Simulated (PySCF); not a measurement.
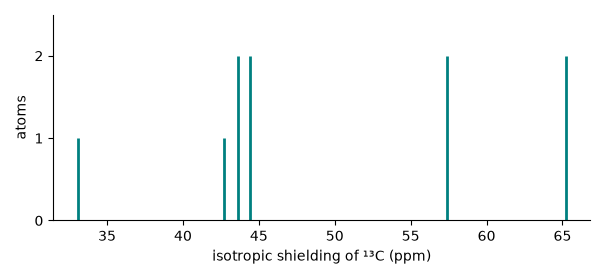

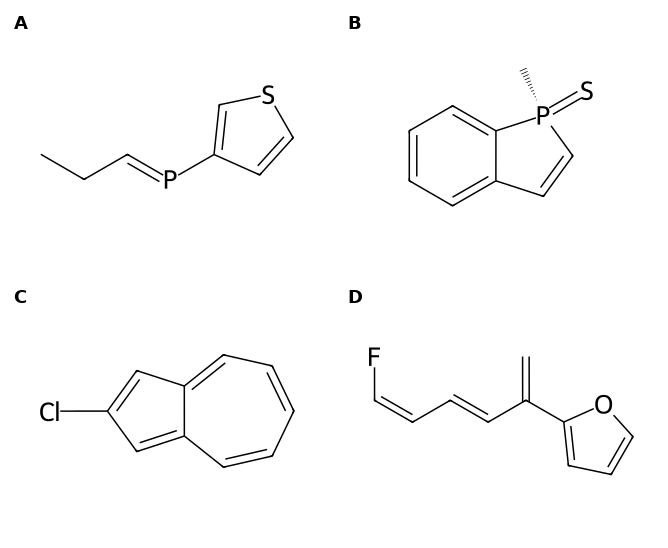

The sticks are computed shieldings of one of the molecules, for one fixed geometry (GFN2-xTB) with near-equal lines merged to their mean. Low shielding means a high chemical shift. Method: GIAO PBE0/pcSseg-1 NMR shielding, non-relativistic, gas phase (PySCF 2.14.0).

Question: Which molecule gives this pattern?

Answer: C, `Clc1cc2cccccc-2c1`. Its 10 C atoms give lines at 33.1, 42.7, 43.6 (2 atoms), 44.4 (2 atoms), 57.4 (2 atoms), 65.2 (2 atoms) ppm.

The geometry is semi-empirical. Around P such bond lengths and angles can be off by a tenth of an ångström or more and by several degrees, and values that hang on the shape move with them.

Time and hardware: 4 timed runs behind this (PBE0/pcSseg-1 NMR shielding; inputs of 18 to 21 atoms) took 31 to 79 s of wall time each, on one thread of Arm Neoverse V1 or Arm Neoverse V2. The hosts were shared with other jobs, which can slow a run.
